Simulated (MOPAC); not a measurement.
## Run report: C$_{2}$H$_{3}$ClFSi, geometry relaxation (part 1 of 3)

- system: C$_{2}$H$_{3}$ClFSi, multiplicity 2, SMILES [CH]=C[SiH](F)Cl
- method: PM6-DH+, unrestricted, dispersion DH+ (MOPAC 23.2.5)

The atoms were displaced at random from an optimised geometry.

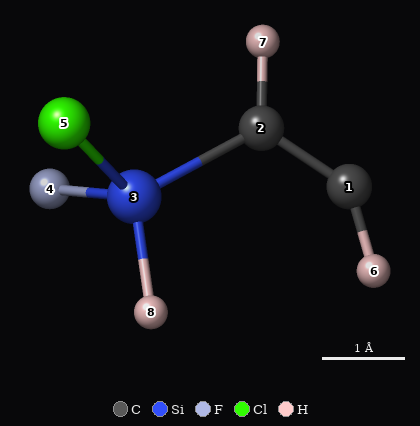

The starting structure (ball-and-stick view, seen at a tilt; atoms are numbered from 1 in the order of the input).

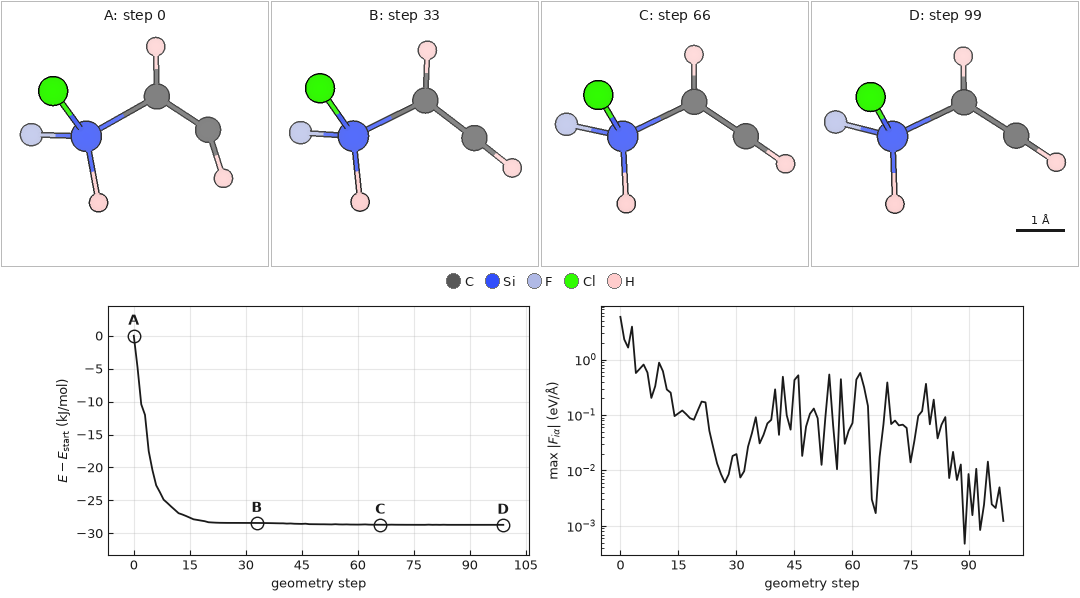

Frames of the relaxation (ball-and-stick view, seen at a tilt) above the curves, on which the letters mark them (steps are counted from 0).

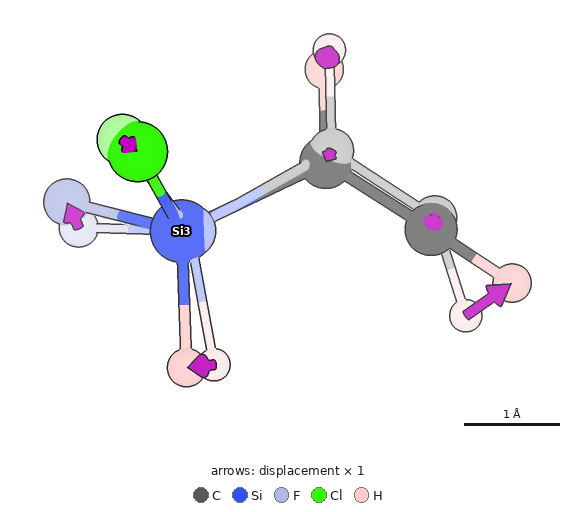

Start (faint) and end (solid) with the displacements as pink arrows, at true length (ball-and-stick view, seen at a tilt). The two geometries are laid on each other by the best rigid fit. The energy falls by 28.7 kJ/mol in 99 geometry steps. The largest force component goes from 5.9 to 0.0012 eV/Å. H6 moves most after the best rigid fit: 0.62 Å. Largest moves by element: H 0.62 Å, F 0.32 Å, Cl 0.23 Å, C 0.22 Å, Si 0.08 Å. Distances before and after: C1–H6 1.088 → 1.027 Å, Si3–Cl5 2.037 → 2.008 Å, Si3–H8 1.469 → 1.443 Å, C1–C2 1.302 → 1.319 Å. Among the angles that change: C2–C1–H6 139.1° → 179.0°. (Atoms are counted from 1 in the order of the input.)

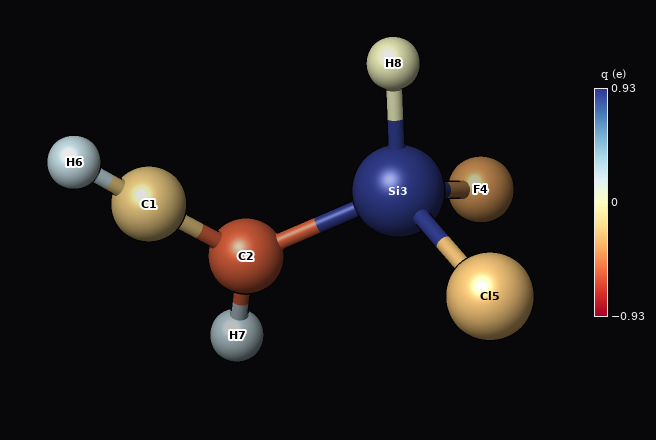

Mulliken charges, as the colour of each atom (ball-and-stick view, seen at a tilt; atoms are numbered from 1 in the order of the input). By element: C −0.56 to −0.21, Si +0.89, F −0.35, Cl −0.26 and H +0.03 to +0.23 e.

These pictures come from the run below.

Input (job.mop):
```
cycles=300 doublet gnorm=0.02 disp mullik precise uhf pm6-dh+ aux(precision=6) t=10m threads=1
job C2H3ClFSi
[CH]=C[SiH](F)Cl
C     -1.100602    -0.709205    -1.238654
C      0.005474    -0.829315    -0.562968
Si     0.452539     0.537192     0.586566
F      1.840298     1.186197     0.146031
Cl     0.702067    -0.168431     2.480933
H     -1.889280     0.022499    -1.400821
H      0.633948    -1.713187    -0.647166
H     -0.554831     1.606573     0.590235
```

Run as:
```bash
mopac job.mop
```

Output:
```
MOPAC v23.2.5
PM6-DH+ CALCULATION RESULTS

 *  PM6-DH+    - CORRECT DISPERSION AND HYDROGEN BOND TERMS USING PM6-DH+
 *  DOUBLET    - SPIN STATE DEFINED AS A DOUBLET
 *  UHF        - UNRESTRICTED HARTREE-FOCK CALCULATION
 *  PRECISE    - TIGHTER CRITERIA TO BE USED
 *  THREADS=1  - MULTI-THREADING NOT USED
 *  CYCLES=    - DO A MAXIMUM OF 300 STEPS
 *  GNORM      - EXIT WHEN GRADIENT NORM DROPS BELOW 0.020
 *  AUX        - OUTPUT AUXILIARY INFORMATION
 *  DISP       - PRINT DISPERSION AND HYDROGEN BOND ENERGIES
 *  MULLIK     - THE MULLIKEN ANALYSIS TO BE PERFORMED
cycles=300 doublet gnorm=0.02 disp mullik precise uhf pm6-dh+ aux(precision=6) t=10m threads=1
 job C2H3ClFSi
 [CH]=C[SiH](F)Cl
   ATOM   CHEMICAL          X               Y               Z
  NUMBER   SYMBOL      (ANGSTROMS)     (ANGSTROMS)     (ANGSTROMS)

     1       C         -1.10060200  *  -0.70920500  *  -1.23865400  *
     2       C          0.00547400  *  -0.82931500  *  -0.56296800  *
     3      Si          0.45253900  *   0.53719200  *   0.58656600  *
     4       F          1.84029800  *   1.18619700  *   0.14603100  *
     5      Cl          0.70206700  *  -0.16843100  *   2.48093300  *
     6       H         -1.88928000  *   0.02249900  *  -1.40082100  *
     7       H          0.63394800  *  -1.71318700  *  -0.64716600  *
     8       H         -0.55483100  *   1.60657300  *   0.59023500  *

          CARTESIAN COORDINATES

    NO.       ATOM           X           Y           Z

     1         C         -1.1006     -0.7092     -1.2387
     2         C          0.0055     -0.8293     -0.5630
     3        Si          0.4525      0.5372      0.5866
     4         F          1.8403      1.1862      0.1460
     5        Cl          0.7021     -0.1684      2.4809
     6         H         -1.8893      0.0225     -1.4008
     7         H          0.6339     -1.7132     -0.6472
     8         H         -0.5548      1.6066      0.5902

 "Third-Generation Hydrogen-Bonding Corrections for Semiempirical QM Methods and Force Fields"

           Empirical Formula: C2 H3 Si F Cl  =     8 atoms

      MOLECULAR POINT GROUP   :   C1

 DOUBLET STATE CALCULATION

          UHF CALCULATION, NO. OF ALPHA ELECTRONS =   15
                           NO. OF BETA  ELECTRONS =   14

          Geometry optimization using EF

          *********************************************
          *                                           *
          *                 WARNING                   *
          *                                           *
          *********************************************

          Dispersion parameters missing for Silicon

          *********************************************
          *                                           *
          *              END OF WARNING               *
          *                                           *
          *********************************************

          DIAGONAL MATRIX USED AS START HESSIAN

 CYCLE:     1 TIME:   0.016 TIME LEFT: 10.00M  GRAD.:   218.103 HEAT: -80.81596
 CYCLE:     2 TIME:   0.020 TIME LEFT: 10.00M  GRAD.:    94.340 HEAT: -81.96039
 CYCLE:     3 TIME:   0.008 TIME LEFT: 10.00M  GRAD.:    71.036 HEAT: -83.30493
 CYCLE:     4 TIME:   0.004 TIME LEFT: 10.00M  GRAD.:   149.856 HEAT: -83.68740
 CYCLE:     5 TIME:   0.008 TIME LEFT: 10.00M  GRAD.:    21.873 HEAT: -85.00526
 CYCLE:     6 TIME:   0.008 TIME LEFT: 10.00M  GRAD.:    26.044 HEAT: -85.69417
 CYCLE:     7 TIME:   0.004 TIME LEFT: 10.00M  GRAD.:    31.545 HEAT: -86.24371
 CYCLE:     8 TIME:   0.012 TIME LEFT: 10.00M  GRAD.:    27.733 HEAT: -86.49517
 CYCLE:     9 TIME:   0.008 TIME LEFT: 10.00M  GRAD.:     9.020 HEAT: -86.76563
 CYCLE:    10 TIME:   0.008 TIME LEFT: 10.00M  GRAD.:    11.557 HEAT: -86.88647
 CYCLE:    11 TIME:   0.008 TIME LEFT: 10.00M  GRAD.:    31.541 HEAT: -87.01402
 CYCLE:    12 TIME:   0.004 TIME LEFT: 10.00M  GRAD.:    22.203 HEAT: -87.13445
 CYCLE:    13 TIME:   0.008 TIME LEFT: 10.00M  GRAD.:    10.683 HEAT: -87.25670
 CYCLE:    14 TIME:   0.008 TIME LEFT: 10.00M  GRAD.:     9.582 HEAT: -87.30347
 CYCLE:    15 TIME:   0.004 TIME LEFT: 10.00M  GRAD.:     4.675 HEAT: -87.35823
 CYCLE:    16 TIME:   0.008 TIME LEFT: 10.00M  GRAD.:     3.951 HEAT: -87.41761
 CYCLE:    17 TIME:   0.008 TIME LEFT: 10.00M  GRAD.:     5.208 HEAT: -87.47775
 CYCLE:    18 TIME:   0.004 TIME LEFT: 10.00M  GRAD.:     4.695 HEAT: -87.50046
 CYCLE:    19 TIME:   0.008 TIME LEFT: 10.00M  GRAD.:     3.826 HEAT: -87.52434
 CYCLE:    20 TIME:   0.008 TIME LEFT: 10.00M  GRAD.:     3.555 HEAT: -87.54682
 CYCLE:    21 TIME:   0.004 TIME LEFT: 10.00M  GRAD.:     4.737 HEAT: -87.58473
 CYCLE:    22 TIME:   0.008 TIME LEFT: 10.00M  GRAD.:     6.153 HEAT: -87.59318
 CYCLE:    23 TIME:   0.004 TIME LEFT: 10.00M  GRAD.:     5.942 HEAT: -87.60036
 CYCLE:    24 TIME:   0.008 TIME LEFT: 10.00M  GRAD.:     1.726 HEAT: -87.60477
 CYCLE:    25 TIME:   0.004 TIME LEFT: 10.00M  GRAD.:     0.869 HEAT: -87.60645
 CYCLE:    26 TIME:   0.008 TIME LEFT: 10.00M  GRAD.:     0.596 HEAT: -87.60816
 CYCLE:    27 TIME:   0.004 TIME LEFT: 10.00M  GRAD.:     0.388 HEAT: -87.60844
 CYCLE:    28 TIME:   0.004 TIME LEFT: 10.00M  GRAD.:     0.273 HEAT: -87.60864
 CYCLE:    29 TIME:   0.008 TIME LEFT: 10.00M  GRAD.:     0.398 HEAT: -87.60885
 CYCLE:    30 TIME:   0.004 TIME LEFT: 10.00M  GRAD.:     0.763 HEAT: -87.60931
 CYCLE:    31 TIME:   0.008 TIME LEFT: 10.00M  GRAD.:     0.798 HEAT: -87.60972
 CYCLE:    32 TIME:   0.004 TIME LEFT: 10.00M  GRAD.:     0.388 HEAT: -87.61013
 CYCLE:    33 TIME:   0.008 TIME LEFT: 10.00M  GRAD.:     0.480 HEAT: -87.61040
 CYCLE:    34 TIME:   0.004 TIME LEFT: 10.00M  GRAD.:     1.147 HEAT: -87.61108
 CYCLE:    35 TIME:   0.008 TIME LEFT: 10.00M  GRAD.:     1.851 HEAT: -87.61196
 CYCLE:    36 TIME:   0.004 TIME LEFT: 10.00M  GRAD.:     3.317 HEAT: -87.61348
 CYCLE:    37 TIME:   0.008 TIME LEFT: 10.00M  GRAD.:     1.144 HEAT: -87.61567
 CYCLE:    38 TIME:   0.008 TIME LEFT: 10.00M  GRAD.:     1.614 HEAT: -87.61803
 CYCLE:    39 TIME:   0.008 TIME LEFT: 10.00M  GRAD.:     2.899 HEAT: -87.62105
 CYCLE:    40 TIME:   0.004 TIME LEFT: 10.00M  GRAD.:     3.302 HEAT: -87.62389
 CYCLE:    41 TIME:   0.008 TIME LEFT: 10.00M  GRAD.:    11.045 HEAT: -87.62410
 CYCLE:    42 TIME:   0.008 TIME LEFT: 10.00M  GRAD.:     1.833 HEAT: -87.63410
 CYCLE:    43 TIME:   0.008 TIME LEFT:  9.99M  GRAD.:    18.100 HEAT: -87.62931
 CYCLE:    44 TIME:   0.008 TIME LEFT:  9.99M  GRAD.:     3.732 HEAT: -87.63881
 CYCLE:    45 TIME:   0.008 TIME LEFT:  9.99M  GRAD.:     2.137 HEAT: -87.64204
 CYCLE:    46 TIME:   0.008 TIME LEFT:  9.99M  GRAD.:    15.653 HEAT: -87.64505
 CYCLE:    47 TIME:   0.031 TIME LEFT:  9.99M  GRAD.:    18.295 HEAT: -87.63757
 CYCLE:    48 TIME:   0.008 TIME LEFT:  9.99M  GRAD.:     1.093 HEAT: -87.65424
 CYCLE:    49 TIME:   0.004 TIME LEFT:  9.99M  GRAD.:     2.431 HEAT: -87.65566
 CYCLE:    50 TIME:   0.008 TIME LEFT:  9.99M  GRAD.:     3.847 HEAT: -87.65688
 CYCLE:    51 TIME:   0.004 TIME LEFT:  9.99M  GRAD.:     4.801 HEAT: -87.65896
 CYCLE:    52 TIME:   0.008 TIME LEFT:  9.99M  GRAD.:     3.272 HEAT: -87.65916
 CYCLE:    53 TIME:   0.004 TIME LEFT:  9.99M  GRAD.:     0.429 HEAT: -87.66175
 CYCLE:    54 TIME:   0.008 TIME LEFT:  9.99M  GRAD.:     3.358 HEAT: -87.66435
 CYCLE:    55 TIME:   0.008 TIME LEFT:  9.99M  GRAD.:    19.180 HEAT: -87.65610
 CYCLE:    56 TIME:   0.008 TIME LEFT:  9.99M  GRAD.:     2.190 HEAT: -87.66377
 CYCLE:    57 TIME:   0.008 TIME LEFT:  9.99M  GRAD.:     0.366 HEAT: -87.66616
 CYCLE:    58 TIME:   0.008 TIME LEFT:  9.99M  GRAD.:    15.725 HEAT: -87.66308
 CYCLE:    59 TIME:   0.008 TIME LEFT:  9.99M  GRAD.:     1.135 HEAT: -87.66830
 CYCLE:    60 TIME:   0.008 TIME LEFT:  9.99M  GRAD.:     1.874 HEAT: -87.66920
 CYCLE:    61 TIME:   0.004 TIME LEFT:  9.99M  GRAD.:     2.597 HEAT: -87.67027
 CYCLE:    62 TIME:   0.008 TIME LEFT:  9.99M  GRAD.:    14.714 HEAT: -87.66762
 CYCLE:    63 TIME:   0.047 TIME LEFT:  9.99M  GRAD.:    19.851 HEAT: -87.66326
 CYCLE:    64 TIME:   0.004 TIME LEFT:  9.99M  GRAD.:    10.987 HEAT: -87.67111
 CYCLE:    65 TIME:   0.008 TIME LEFT:  9.99M  GRAD.:     5.020 HEAT: -87.67427
 CYCLE:    66 TIME:   0.004 TIME LEFT:  9.99M  GRAD.:     0.126 HEAT: -87.67512
 CYCLE:    67 TIME:   0.004 TIME LEFT:  9.99M  GRAD.:     0.080 HEAT: -87.67526
 CYCLE:    68 TIME:   0.008 TIME LEFT:  9.99M  GRAD.:     0.625 HEAT: -87.67602
 CYCLE:    69 TIME:   0.008 TIME LEFT:  9.99M  GRAD.:     2.312 HEAT: -87.67681
 CYCLE:    70 TIME:   0.008 TIME LEFT:  9.99M  GRAD.:    13.115 HEAT: -87.67182
 CYCLE:    71 TIME:   0.008 TIME LEFT:  9.99M  GRAD.:     2.267 HEAT: -87.67458
 CYCLE:    72 TIME:   0.004 TIME LEFT:  9.99M  GRAD.:     2.677 HEAT: -87.67546
 CYCLE:    73 TIME:   0.008 TIME LEFT:  9.99M  GRAD.:     2.142 HEAT: -87.67594
 CYCLE:    74 TIME:   0.008 TIME LEFT:  9.99M  GRAD.:     2.219 HEAT: -87.67668
 CYCLE:    75 TIME:   0.004 TIME LEFT:  9.99M  GRAD.:     1.912 HEAT: -87.67669
 CYCLE:    76 TIME:   0.008 TIME LEFT:  9.99M  GRAD.:     0.477 HEAT: -87.67731
 CYCLE:    77 TIME:   0.008 TIME LEFT:  9.99M  GRAD.:     1.098 HEAT: -87.67760
 CYCLE:    78 TIME:   0.008 TIME LEFT:  9.99M  GRAD.:     3.243 HEAT: -87.67777
 CYCLE:    79 TIME:   0.008 TIME LEFT:  9.99M  GRAD.:     4.015 HEAT: -87.67788
 CYCLE:    80 TIME:   0.008 TIME LEFT:  9.99M  GRAD.:    11.756 HEAT: -87.67228
 CYCLE:    81 TIME:   0.004 TIME LEFT:  9.99M  GRAD.:     2.268 HEAT: -87.67785
 CYCLE:    82 TIME:   0.008 TIME LEFT:  9.99M  GRAD.:     5.984 HEAT: -87.67581
 CYCLE:    83 TIME:   0.008 TIME LEFT:  9.99M  GRAD.:     1.278 HEAT: -87.67846
 CYCLE:    84 TIME:   0.008 TIME LEFT:  9.99M  GRAD.:     2.351 HEAT: -87.67498
 CYCLE:    85 TIME:   0.008 TIME LEFT:  9.99M  GRAD.:     3.062 HEAT: -87.67816
 CYCLE:    86 TIME:   0.004 TIME LEFT:  9.99M  GRAD.:     0.301 HEAT: -87.67856
 CYCLE:    87 TIME:   0.008 TIME LEFT:  9.99M  GRAD.:     0.731 HEAT: -87.67856
 CYCLE:    88 TIME:   0.008 TIME LEFT:  9.99M  GRAD.:     0.242 HEAT: -87.67859
 CYCLE:    89 TIME:   0.008 TIME LEFT:  9.99M  GRAD.:     0.433 HEAT: -87.67859
 CYCLE:    90 TIME:   0.004 TIME LEFT:  9.99M  GRAD.:     0.024 HEAT: -87.67860
 CYCLE:    91 TIME:   0.008 TIME LEFT:  9.99M  GRAD.:     0.292 HEAT: -87.67858
 CYCLE:    92 TIME:   0.008 TIME LEFT:  9.99M  GRAD.:     0.062 HEAT: -87.67859
 CYCLE:    93 TIME:   0.004 TIME LEFT:  9.99M  GRAD.:     0.370 HEAT: -87.67859
 CYCLE:    94 TIME:   0.008 TIME LEFT:  9.99M  GRAD.:     0.036 HEAT: -87.67860
 CYCLE:    95 TIME:   0.008 TIME LEFT:  9.99M  GRAD.:     0.081 HEAT: -87.67859
 CYCLE:    96 TIME:   0.004 TIME LEFT:  9.99M  GRAD.:     0.513 HEAT: -87.67856
 CYCLE:    97 TIME:   0.008 TIME LEFT:  9.99M  GRAD.:     0.103 HEAT: -87.67856
 CYCLE:    98 TIME:   0.004 TIME LEFT:  9.99M  GRAD.:     0.069 HEAT: -87.67859
 CYCLE:    99 TIME:   0.008 TIME LEFT:  9.99M  GRAD.:     0.180 HEAT: -87.67857
 CYCLE:   100 TIME:   0.004 TIME LEFT:  9.99M  GRAD.:     0.041 HEAT: -87.67859

 HEAT OF FORMATION IS ESSENTIALLY STATIONARY

 -------------------------------------------------------------------------------
 cycles=300 doublet gnorm=0.02 disp mullik precise uhf pm6-dh+ aux(precision=6) t=10m threads=1
 job C2H3ClFSi
 [CH]=C[SiH](F)Cl

     GEOMETRY OPTIMISED USING EIGENVECTOR FOLLOWING (EF).
     SCF FIELD WAS ACHIEVED

                              PM6-DH+ CALCULATION

          FINAL HEAT OF FORMATION =        -87.67859 KCAL/MOL =    -366.84723 KJ/MOL

          TOTAL ENERGY            =     -25039.24156 KCAL/MOL = ELECTRONIC ENERGY + CORE-CORE REPULSION
          ENERGY OF ATOMS         =      24951.85459 KCAL/MOL
                              SUM =        -87.38697 KCAL/MOL
          DISPERSION ENERGY       =         -0.50040 KCAL/MOL
                              SUM =        -87.88737 KCAL/MOL = FINAL HEAT OF FORMATION

     *    WARNING - An energy term is incorrect or missing!

     *    FINAL HEAT OF FORMATION     =    -87.67859 KCAL/MOL
     *    SUM OF CONTRIBUTIONS TO HoF =    -87.88737 KCAL/MOL
     *                     DIFFERENCE =      0.20878 KCAL/MOL

          TOTAL ENERGY            =      -1085.80428 EV
          ELECTRONIC ENERGY       =      -2795.52251 EV
          CORE-CORE REPULSION     =       1709.71823 EV
          COSMO AREA              =        129.90 SQUARE ANGSTROMS
          COSMO VOLUME            =        119.98 CUBIC ANGSTROMS

          GRADIENT NORM           =          0.04102          =       0.01450 PER ATOM
          IONIZATION POTENTIAL    =          8.983469 EV
          ALPHA SOMO LUMO (EV)    =         -8.983 -0.366
          BETA  SOMO LUMO (EV)    =        -10.858 -0.251
          NO. OF ALPHA ELECTRONS  =         15
          NO. OF BETA  ELECTRONS  =         14
          MOLECULAR WEIGHT        =        109.5826         POINT GROUP:  C1

          MOLECULAR DIMENSIONS (Angstroms)

            Atom       Atom       Distance
            H     6    F     4     4.78721
            H     7    H     8     3.63662
            F     4   Cl     5     2.69804

          SCF CALCULATIONS        =        116

          WALL-CLOCK TIME         =      0.754 SECONDS
          COMPUTATION TIME        =      0.662 SECONDS

   ATOM   CHEMICAL          X               Y               Z
  NUMBER   SYMBOL      (ANGSTROMS)     (ANGSTROMS)     (ANGSTROMS)

     1       C         -1.19943672  *  -0.70603747  *  -1.06658941  *
     2       C          0.05206663  *  -0.69893719  *  -0.65049251  *
     3      Si          0.50212205  *   0.57728535  *   0.57649473  *
     4       F          1.94744963  *   1.11214530  *   0.24221323  *
     5      Cl          0.59959405  *  -0.17601592  *   2.43506626  *
     6       H         -2.17706002  *  -0.69532980  *  -1.38222397  *
     7       H          0.79159809  *  -1.42623042  *  -1.01265277  *
     8       H         -0.36355114  *   1.73128060  *   0.55289394  *

                             CARTESIAN COORDINATES

   1    C       -1.199436721    -0.706037466    -1.066589407
   2    C        0.052066625    -0.698937189    -0.650492506
   3   Si        0.502122053     0.577285347     0.576494732
   4    F        1.947449629     1.112145299     0.242213231
   5   Cl        0.599594055    -0.176015922     2.435066264
   6    H       -2.177060019    -0.695329799    -1.382223965
   7    H        0.791598092    -1.426230425    -1.012652767
   8    H       -0.363551140     1.731280601     0.552893937

           Empirical Formula: C2 H3 Si F Cl  =     8 atoms

      MOLECULAR POINT GROUP   :   C1

          ALPHA EIGENVALUES
 -40.68104 -26.56119 -26.13879 -20.30162 -18.04048 -15.96581 -15.83372 -15.25687
 -14.91588 -13.12191 -12.57774 -11.96478 -11.38710 -11.08823  -8.98347  -0.36582
   0.21817   0.42723   0.81974   1.33619   1.47581   1.95196   3.04807   4.10907
   4.65220   5.07099   5.66700   6.49064  88.40869  88.50342  88.52801  88.84661
  88.84698

           BETA EIGENVALUES
 -40.67813 -26.41383 -26.06569 -19.97992 -17.96295 -15.90349 -15.83499 -15.01057
 -14.87044 -12.82369 -12.50068 -11.94782 -11.25983 -10.85822  -0.25131   0.06139
   0.53334   0.78033   1.13215   1.38165   1.49435   1.92516   3.09044   4.12235
   4.67827   5.35031   5.85810   6.75508  88.41593  88.50950  88.53094  88.84501
  88.84539

              NET ATOMIC CHARGES AND DIPOLE CONTRIBUTIONS
```
